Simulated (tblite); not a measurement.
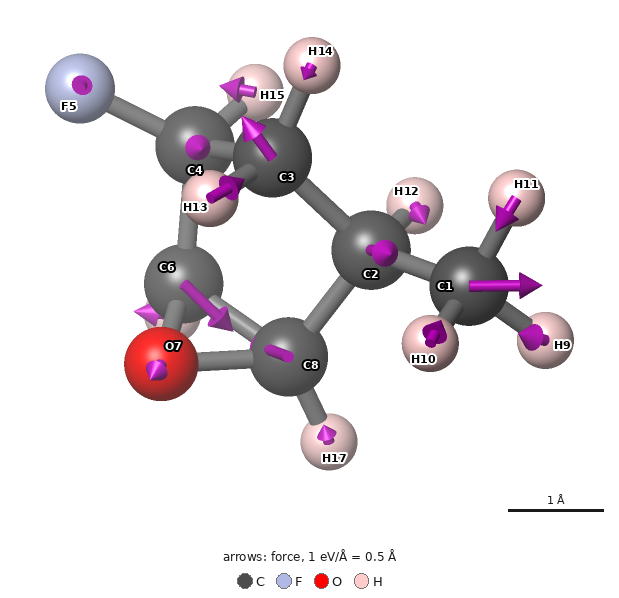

Starting geometry of C₆H₉FO with the computed forces as purple arrows. Style: ball-and-stick. Shown at a tilt.

All numbers below come from tblite 0.8.0, GFN2-xTB geometry optimisation, gas phase. 

What follows when this structure is relaxed?

Answer. It isn't relaxed: the largest force vector, on a C atom, is 2.35 eV/Å. The final displacements have little in common with the starting forces (cosine between the two patterns 0.26). An H atom moves most after the best rigid fit: 0.55 Å. By element the largest moves are H 0.55 Å, F 0.40 Å, C 0.38 Å, O 0.37 Å. Some distances before and after: C–C 1.533 → 1.464 Å, C–H 1.122 → 1.091 Å, C–C 1.509 → 1.539 Å, C–C 1.492 → 1.522 Å. Bond angles that change, for instance: C–C–H 112.6° → 124.2°, C–C–C 100.8° → 109.8°, C–C–O 122.3° → 114.5°. Among other motions, torsion angles change about C–C by about 25°, C–C by about 25°. Over 56 geometry steps the energy falls by 19.4 kcal/mol. The run took 0.29 s on 1 thread of Intel(R) Xeon(R) Platinum 8559C (shared host).
